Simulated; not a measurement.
**BH4OF: geometry relaxation**

System: BH4OF.
Method: RKS PBE/def2-SVP.

The input holds or restrains some coordinates. It belongs to a series of runs on one base structure; here: pulled along the bonds that form and break, towards end B. Figures and captions count atoms from 1; the log counts them from 0 in places.

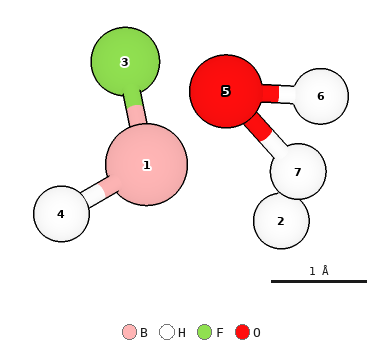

Figure 1. The input geometry (ball-and-stick view, seen at a tilt; atoms are numbered from 1 in the order of the input).

Summary:

- outcome: converged under the restraints of the input
- total energy: −5496.9093 eV
- mean-field energy: −5496.9093 eV
- largest force (length of the vector) at the end, held atoms and coordinates included: 1.966 eV/Å
- hardware: 1 thread of Intel Xeon (Sapphire Rapids), 64 GiB of memory available, shared host
- wall time: 12 s
- peak memory: 0.14 GiB

Input file:
```yaml
crystal:
  periodic: [false, false, false]
  atoms:
    - { symbol: B, position_ang: [0.0, 0.0, 0.0] }
    - { symbol: H, position_ang: [0.0, 0.0, 1.54] }
    - { symbol: F, position_ang: [1.1431, 0.0, -0.66] }
    - { symbol: H, position_ang: [-1.0305, 0.0, -0.595] }
    - { symbol: O, position_ang: [0.0766, 1.621, 0.5392] }
    - { symbol: H, position_ang: [0.4753, 1.6492, 1.4668] }
    - { symbol: H, position_ang: [0.0407, 0.8604, 1.537] }
basis:
  gaussian: { orbitals: def2-SVP }
hamiltonian:
  xc: pbe
relax:
  f_tol: 0.15
  max_steps: 25
  restrain:
    - { distance: [0, 4], at: 1.41, k: 30.0 }
    - { distance: [6, 1], at: 0.66, k: 30.0 }
    - { distance: [0, 1], at: 2.39, k: 30.0 }
    - { distance: [6, 4], at: 2.21, k: 30.0 }
output:
  orbitals: {}
```

Launch command:
```bash
dft run input.yaml --threads 1 --pin off --max-ram 2048MiB --backend cpu --events-out ev --progress --plain --runs-dir out
```

Log:
```
The last accepted step is kept in [file] (removed where the run ends without a failure and the disk answers)
Engine: dft, x86_64-unknown-linux-gnu
Functional definition: PBE
  parameter kappa = 0.804
  parameter beta = 0.06672455060314922
  exchange = pbe_x(kappa = kappa, mu = beta*pi^2/3)
  correlation = pbe_c(beta = beta)
677 factors; their error is unknown
mean field evaluation 1: about -5487.2929 eV, gradient 5.1e1 eV
mean field evaluation 2: about -5450.6339 eV, gradient 1.3e2 eV
mean field evaluation 4: about -5491.7424 eV, gradient 1.2e1 eV
mean field evaluation 8: about -5492.0116 eV, gradient 2.5e-1 eV
mean field evaluation 16: about -5491.9872 eV, gradient 2.0e-5 eV
mean field -5491.98722549 eV, -201.8268079342 hartree, gradient 2.0e-5 eV, S^2 0.000000; 0 other end points of the search recorded, 0 dependent functions left out
the calculation of the forces begins
reference -5491.98725304 eV, -201.8268089467 hartree; 13, 13 occupied and 49, 49 virtual orbitals, 677 factors
relax step   1: F+E_penalty+E_count = -5491.98722549 eV  Δ(F+E_penalty+E_count) = +0.000e0 eV  max|allowed force component| = 4.239e0 eV/Å  E_restraint = 26.47214069 eV  max|allowed force component, restraints' pulls added| = 2.619e1 eV/Å  Δτ_max = 0.0000 Å  (25 SCF iters, accepted)
  distance B 0 - O 4 = 1.7100 Å
  distance H 6 - H 1 = 0.8614 Å
  distance B 0 - H 1 = 1.5400 Å
  distance H 6 - O 4 = 1.2552 Å
these checks for a lower state are left out or cut short: starts, cluster_reference, orbital_swaps, neighbouring_geometries, increment
677 factors; their error is unknown
mean field -5493.27902659 eV, -201.8742807490 hartree, gradient 2.2e-5 eV, S^2 0.000000; 0 other end points of the search recorded, 0 dependent functions left out
[... from here on the field's lines of each further geometry are left out, up to the last ...]
relax step   2: F+E_penalty+E_count = -5493.27902659 eV  Δ(F+E_penalty+E_count) = -1.292e0 eV  max|allowed force component| = 6.074e0 eV/Å  E_restraint = 11.82531630 eV  max|allowed force component, restraints' pulls added| = 1.673e1 eV/Å  Δτ_max = 0.1987 Å  (33 SCF iters, accepted)
relax step   3: F+E_penalty+E_count = -5494.76329241 eV  Δ(F+E_penalty+E_count) = -1.484e0 eV  max|allowed force component| = 5.538e0 eV/Å  E_restraint = 3.23621964 eV  max|allowed force component, restraints' pulls added| = 1.008e1 eV/Å  Δτ_max = 0.1950 Å  (32 SCF iters, accepted)
relax step   4: F+E_penalty+E_count = -5496.03937088 eV  Δ(F+E_penalty+E_count) = -1.276e0 eV  max|allowed force component| = 3.551e0 eV/Å  E_restraint = 0.24779076 eV  max|allowed force component, restraints' pulls added| = 3.464e0 eV/Å  Δτ_max = 0.1948 Å  (31 SCF iters, accepted)
relax step   5: F+E_penalty+E_count = -5496.40795220 eV  Δ(F+E_penalty+E_count) = -3.686e-1 eV  max|allowed force component| = 2.260e0 eV/Å  E_restraint = 0.08883264 eV  max|allowed force component, restraints' pulls added| = 1.652e0 eV/Å  Δτ_max = 0.1945 Å  (31 SCF iters, accepted)
relax step   6: F+E_penalty+E_count = -5496.65644028 eV  Δ(F+E_penalty+E_count) = -2.485e-1 eV  max|allowed force component| = 1.461e0 eV/Å  E_restraint = 0.10661902 eV  max|allowed force component, restraints' pulls added| = 1.693e0 eV/Å  Δτ_max = 0.1945 Å  (30 SCF iters, accepted)
relax step   7: F+E_penalty+E_count = -5496.76151171 eV  Δ(F+E_penalty+E_count) = -1.051e-1 eV  max|allowed force component| = 1.742e0 eV/Å  E_restraint = 0.09053073 eV  max|allowed force component, restraints' pulls added| = 1.734e0 eV/Å  Δτ_max = 0.1949 Å  (31 SCF iters, accepted)
relax step   8: F+E_penalty+E_count = -5496.87986665 eV  Δ(F+E_penalty+E_count) = -1.184e-1 eV  max|allowed force component| = 1.700e0 eV/Å  E_restraint = 0.11106557 eV  max|allowed force component, restraints' pulls added| = 1.232e0 eV/Å  Δτ_max = 0.1861 Å  (25 SCF iters, accepted)
relax step   9: F+E_penalty+E_count = -5496.88185210 eV  Δ(F+E_penalty+E_count) = -1.985e-3 eV  max|allowed force component| = 2.036e0 eV/Å  E_restraint = 0.06974568 eV  max|allowed force component, restraints' pulls added| = 5.988e-1 eV/Å  Δτ_max = 0.1632 Å  (30 SCF iters, accepted)
relax step  10: F+E_penalty+E_count = -5496.87048375 eV  Δ(F+E_penalty+E_count) = +1.137e-2 eV  max|allowed force component| = 2.136e0 eV/Å  E_restraint = 0.06128773 eV  max|allowed force component, restraints' pulls added| = 5.724e-1 eV/Å  Δτ_max = 0.0989 Å  (25 SCF iters, rejected (line search))
relax step  11: F+E_penalty+E_count = -5496.90526089 eV  Δ(F+E_penalty+E_count) = -2.341e-2 eV  max|allowed force component| = 1.866e0 eV/Å  E_restraint = 0.07310841 eV  max|allowed force component, restraints' pulls added| = 3.204e-1 eV/Å  Δτ_max = 0.0481 Å  (24 SCF iters, accepted)
the calculation of the forces begins
reference -5496.90929002 eV, -202.0076904691 hartree; 13, 13 occupied and 49, 49 virtual orbitals, 677 factors
relax step  12: F+E_penalty+E_count = -5496.90926299 eV  Δ(F+E_penalty+E_count) = -4.002e-3 eV  max|allowed force component| = 1.914e0 eV/Å  E_restraint = 0.07211254 eV  max|allowed force component, restraints' pulls added| = 1.158e-1 eV/Å  Δτ_max = 0.0600 Å  (26 SCF iters, accepted)
```

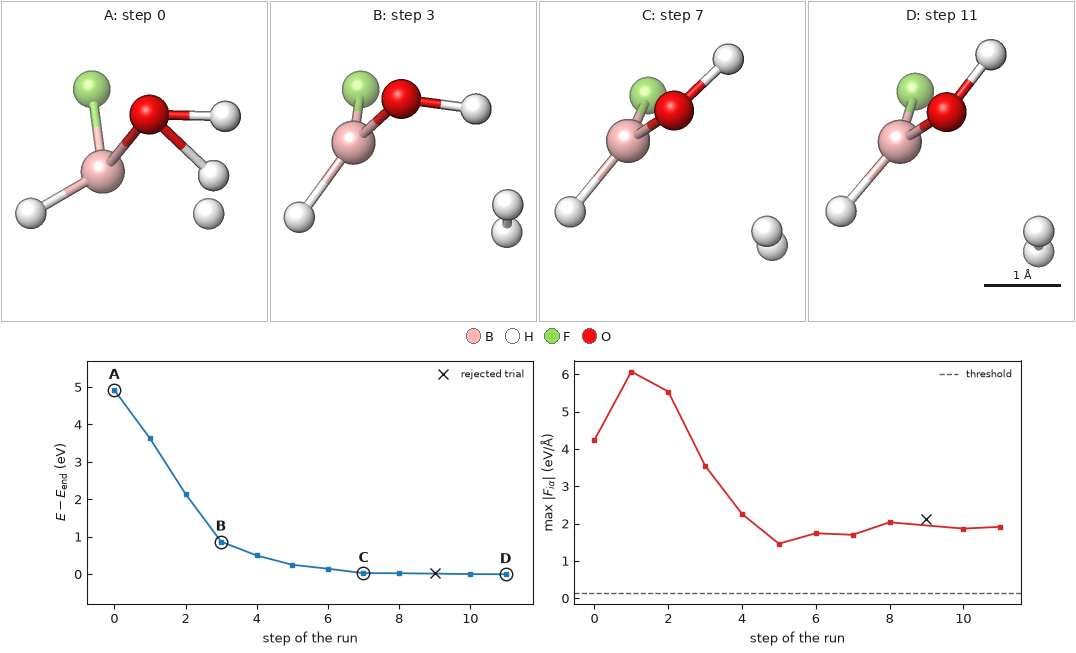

Figure 2. Frames of the restrained relaxation (ball-and-stick view, seen at a tilt) above the curves, on which the letters mark them (the first geometry is step 0 here and step 1 in the log).

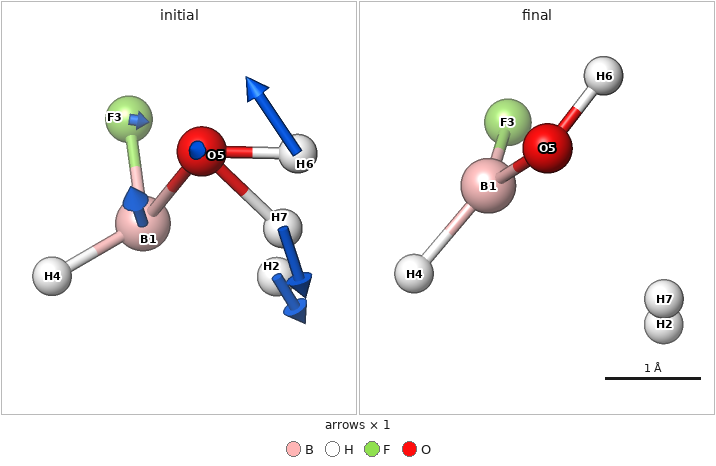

Figure 3. Before (left) and after (right) the restrained relaxation, at one scale (ball-and-stick view, seen at a tilt). The blue arrows give the displacements, at true length. The energy falls by 4.922 eV in 11 geometry steps. Largest force component: 4.2 eV/Å at the start, 1.9 eV/Å at the end. The line search rejected the trial step at point 9 (counted from 0) and went back. The atom that moves furthest after the best rigid fit is H6 (0.99 Å). Largest moves by element: H 0.99 Å, B 0.59 Å, O 0.22 Å, F 0.22 Å. Among the contacts that change: O5–H7 1.255 → 2.221 Å, B1–O5 1.710 → 1.380 Å, H2–H7 0.861 → 0.721 Å, O5–H6 1.010 → 0.976 Å. Among the angles that change: F3–B1–O5 96.8° → 120.6°, H4–B1–O5 101.3° → 118.8°, B1–O5–H6 109.5° → 111.8°. (Atoms are counted from 1 in the order of the input.)

```
  distance B 0 - O 4 = 1.3805 Å
  distance H 6 - H 1 = 0.7212 Å
  distance B 0 - H 1 = 2.3981 Å
  distance H 6 - O 4 = 2.2210 Å
677 factors; their error is unknown
mean field -5496.90926299 eV, -202.0076894759 hartree, gradient 1.1e-5 eV, S^2 0.000000; 1 other end points of the search recorded, 0 dependent functions left out
the calculation of the forces begins
reference -5496.90929002 eV, -202.0076904691 hartree; 13, 13 occupied and 49, 49 virtual orbitals, 677 factors
Total energy: -5496.90929002 eV, -202.0076904691 hartree
Atom 0 at     0.019791     0.528025    -0.189555 Å, force    -0.152204     0.883407     0.171589 eV/Å
Atom 1 at    -0.070815    -0.471755     1.988363 Å, force     0.387373    -1.914435     0.226436 eV/Å
Atom 2 at     1.205689    -0.044211    -0.434229 Å, force     0.042055    -0.004407     0.002640 eV/Å
Atom 3 at    -1.007544    -0.015488    -0.532719 Å, force     0.044664    -0.001223    -0.002237 eV/Å
Atom 4 at    -0.051311     1.775440     0.397516 Å, force     0.033056    -0.550883    -0.611120 eV/Å
Atom 5 at     0.833540     2.125609     0.612416 Å, force     0.060443     0.003154     0.005359 eV/Å
Atom 6 at    -0.224150     0.232979     1.986208 Å, force    -0.415386     1.584387     0.207334 eV/Å
Dipole moment:     0.182269     0.155024     0.126271 e Å
```

Trajectory as extended XYZ (Å, eV, eV/Å), 12 frames, from step=1 to step=12:
```
7
Properties=species:S:1:pos:R:3:forces:R:3 step=1 energy=-5491.98722
B     0.0000    0.0000    0.0000    0.7154   4.0704   1.5390
H     0.0000    0.0000    1.5400   -0.0440  -4.2392   0.1154
F     1.1431    0.0000   -0.6600    0.8111  -1.7896  -0.2473
H    -1.0305    0.0000   -0.5950   -0.7229  -1.0925   0.2383
O     0.0766    1.6210    0.5392   -0.2836   2.0190   0.3679
H     0.4753    1.6492    1.4668    2.2975   3.8335  -1.4654
H     0.0407    0.8604    1.5370   -2.7735  -2.8016  -0.5478
7
Properties=species:S:1:pos:R:3:forces:R:3 step=2 energy=-5493.27903
B     0.0033    0.1228   -0.1107    1.3482   6.0739   0.7770
H    -0.0001   -0.0365    1.7354   -0.0173  -2.7067   1.0162
F     1.1714   -0.0216   -0.6839    0.4413  -1.8976  -0.1218
H    -1.0484   -0.0125   -0.6088   -0.9501  -1.3798   0.0903
O     0.0891    1.6715    0.4258    0.4851  -0.4954   1.6364
H     0.4797    1.6781    1.4154   -0.0116   1.7277  -3.6906
H     0.0101    0.7289    1.6549   -1.2956  -1.3220   0.2925
7
Properties=species:S:1:pos:R:3:forces:R:3 step=3 energy=-5494.76329
B     0.0158    0.2858   -0.2170    0.5839   5.5383   0.2897
H    -0.0019   -0.0794    1.8782    0.0541  -3.8197   1.2240
F     1.1856   -0.0496   -0.6878    0.5537  -1.7137  -0.2208
H    -1.0612   -0.0340   -0.6058   -0.3209  -0.9969   0.1061
O     0.1148    1.7087    0.3183    0.3832  -1.7216   2.5139
H     0.4614    1.6881    1.3445   -0.6300   0.9736  -4.2729
H    -0.0093    0.6110    1.7975   -0.6241   1.7400   0.3600
7
Properties=species:S:1:pos:R:3:forces:R:3 step=4 energy=-5496.03937
B     0.0286    0.4573   -0.3085    0.4663   1.6144  -0.0187
H    -0.0034   -0.1591    1.9735    0.1930  -3.5507   0.5113
F     1.1959   -0.0881   -0.6789   -0.4059  -0.5684   0.0219
H    -1.0575   -0.0491   -0.5902    0.4735  -0.0187   0.0211
O     0.1343    1.7353    0.2609   -0.2836  -0.5919   0.7870
H     0.4403    1.7047    1.2142   -0.0182   0.4871  -1.7874
H    -0.0329    0.5295    1.9570   -0.4252   2.6283   0.4647
7
Properties=species:S:1:pos:R:3:forces:R:3 step=5 energy=-5496.40795
B     0.0298    0.4832   -0.2921   -0.2135   2.2598   0.2227
H     0.0276   -0.2526    2.0028    0.3629  -1.6662   0.1916
F     1.1314   -0.1005   -0.6548    1.6522  -1.0194  -0.1359
H    -0.9701   -0.0248   -0.5987   -1.2708  -0.5258  -0.2767
O     0.0735    1.7631    0.2431   -0.7698  -0.5768  -0.4130
H     0.5403    1.8067    1.0822    0.6953   0.3305   0.0843
H    -0.1273    0.4556    2.0454   -0.4563   1.1979   0.3269
7
Properties=species:S:1:pos:R:3:forces:R:3 step=6 energy=-5496.65644
B     0.0053    0.5223   -0.2929    1.0602   0.5994   0.2058
H     0.0408   -0.3042    1.9692    0.4357  -1.3968   0.1803
F     1.1846   -0.1167   -0.5634   -0.8272   0.5266   0.4088
H    -1.0148   -0.0533   -0.5756   -0.1866   0.1225  -0.2584
O    -0.0089    1.7920    0.2758    0.6280  -0.8672   0.6444
H     0.6864    1.9013    0.9954   -0.6259   0.0139  -1.4615
H    -0.1882    0.3892    2.0195   -0.4842   1.0015   0.2807
7
Properties=species:S:1:pos:R:3:forces:R:3 step=7 energy=-5496.76151
B    -0.0020    0.5139   -0.2370    0.3256   0.6279  -0.3907
H     0.0324   -0.3538    2.0064    0.5301  -1.5351   0.2548
F     1.1870   -0.0781   -0.5148   -0.4786   0.2389   0.4115
H    -1.0241   -0.0449   -0.6102    0.1717   0.2186   0.0988
O    -0.0578    1.7779    0.3202    1.7419  -0.3609   0.9840
H     0.7979    1.9888    0.8617   -1.7342  -0.3599  -1.5319
H    -0.2281    0.3268    2.0017   -0.5565   1.1704   0.1734
7
Properties=species:S:1:pos:R:3:forces:R:3 step=8 energy=-5496.87987
B    -0.0018    0.5520   -0.2232    0.1965   0.2056   0.3115
H     0.0155   -0.4357    1.9856    0.5945  -1.6996   0.2775
F     1.1796   -0.0833   -0.3949   -0.2720   0.3446   0.0136
H    -1.0194   -0.0297   -0.5512    0.0607   0.2687  -0.1112
O    -0.0638    1.8020    0.3498    1.2842  -0.1518  -0.0135
H     0.8375    2.0855    0.7077   -1.2315  -0.3711  -0.6457
H    -0.2425    0.2398    1.9542   -0.6324   1.4036   0.1679
7
Properties=species:S:1:pos:R:3:forces:R:3 step=9 energy=-5496.88185
B     0.0241    0.5198   -0.1734    0.5346   0.8618  -0.3748
H    -0.0723   -0.4521    2.0230    0.6078  -2.0358   0.2924
F     1.2258   -0.0085   -0.5324   -0.5988   0.2224   0.3856
H    -0.9952   -0.0439   -0.5057    0.0139  -0.0022   0.1253
O    -0.0361    1.7718    0.4088    0.2221  -0.6864  -0.4544
H     0.8593    2.1157    0.6137   -0.1692  -0.0610  -0.0933
H    -0.3004    0.2278    1.9940   -0.6105   1.7011   0.1192
7
Properties=species:S:1:pos:R:3:forces:R:3 step=10 energy=-5496.87048 accepted=F
B     0.0142    0.5311   -0.1912   -0.1693   0.8325  -0.2271
H    -0.0562   -0.4329    2.0087    0.5000  -2.1360   0.2274
F     1.2135   -0.0145   -0.4764   -0.2183   0.1577   0.2564
H    -0.9957   -0.0229   -0.5615   -0.0195  -0.0396   0.0599
O    -0.0742    1.7824    0.3957    0.2007  -1.0205  -0.6210
H     0.8339    2.0255    0.6454    0.2235   0.4148   0.1181
H    -0.2302    0.2619    2.0074   -0.5171   1.7912   0.1863
7
Properties=species:S:1:pos:R:3:forces:R:3 step=11 energy=-5496.90526
B     0.0197    0.5302   -0.1861    0.2631   0.7597   0.0194
H    -0.0792   -0.4618    1.9952    0.4438  -1.8664   0.2325
F     1.2188   -0.0157   -0.4853   -0.3204   0.1417   0.1488
H    -0.9978   -0.0414   -0.5066   -0.0024   0.0347   0.0140
O    -0.0446    1.7749    0.4084    0.1090  -0.6223  -0.5921
H     0.8523    2.1080    0.6096   -0.0353   0.0284  -0.0224
H    -0.2639    0.2364    1.9929   -0.4578   1.5242   0.1998
7
Properties=species:S:1:pos:R:3:forces:R:3 step=12 energy=-5496.90926
B     0.0198    0.5280   -0.1896   -0.1522   0.8834   0.1716
H    -0.0708   -0.4718    1.9884    0.3874  -1.9144   0.2264
F     1.2057   -0.0442   -0.4342    0.0421  -0.0044   0.0026
H    -1.0075   -0.0155   -0.5327    0.0447  -0.0012  -0.0022
O    -0.0513    1.7754    0.3975    0.0331  -0.5509  -0.6111
H     0.8335    2.1256    0.6124    0.0604   0.0032   0.0054
H    -0.2241    0.2330    1.9862   -0.4154   1.5844   0.2073
```

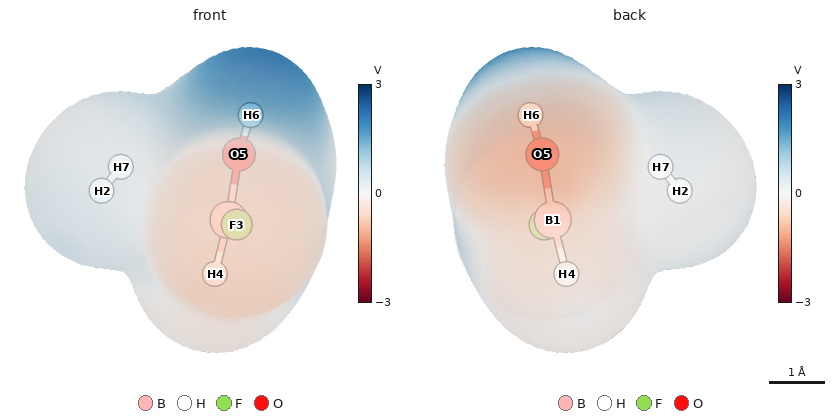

Figure 4. The electrostatic potential painted on the density surface at 0.001 e/bohr³, seen face on and from behind; red is negative and blue positive. A positive charge is drawn to the negative regions and a negative charge to the positive ones.

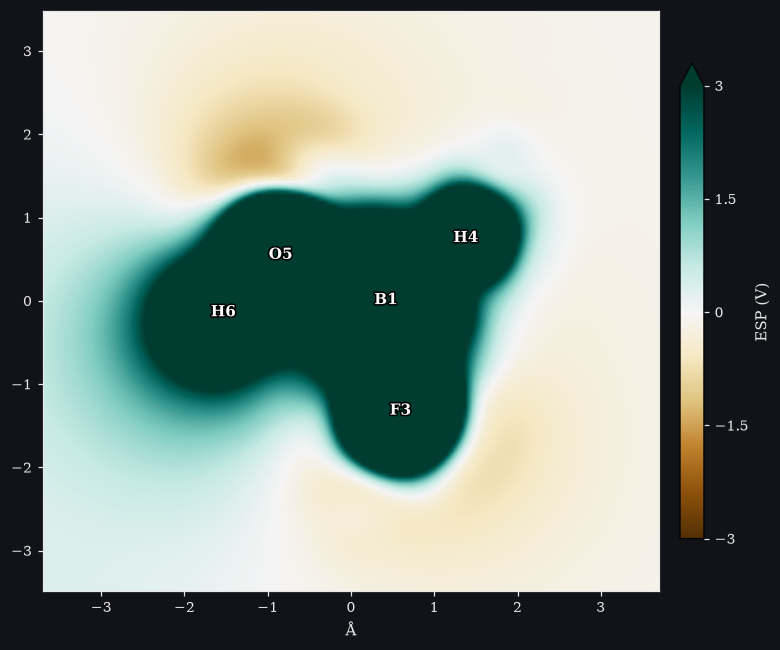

Figure 5. Molecular electrostatic potential on the plane of atoms F3, B1 and H4.
